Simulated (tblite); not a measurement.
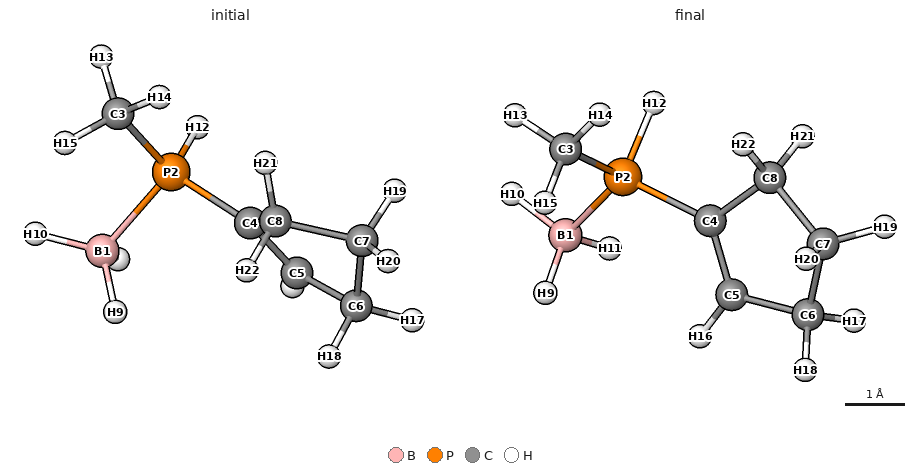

The structure of C$_{6}$H$_{14}$BP before (left) and after (right) a relaxation, at one scale.

The picture is a ball-and-stick view, seen from a free direction.

Level of theory: GFN2-xTB geometry optimisation, gas phase in tblite. 

### Summarise the run.

After 223 geometry steps the energy has fallen by 0.933 eV. The atom that moves furthest after the best rigid fit is H22 (2.25 Å). Largest moves by element: H 2.25 Å, C 1.12 Å, B 0.60 Å, P 0.19 Å. Near-neighbour distances that change, for instance: P2–C3 1.799 → 1.837 Å, C3–H13 1.118 → 1.089 Å, C3–H15 1.113 → 1.090 Å, C6–C7 1.518 → 1.539 Å. Bond angles that change, for instance: C3–P2–H12 111.8° → 98.7°, B1–P2–H12 107.8° → 120.2°, B1–P2–C4 106.3° → 118.1°. Groups turn about P2–C4 by about 70°, B1–P2 by about 40°. The run took 1.5 s on 1 thread of Arm Neoverse V2, with other jobs on the host.
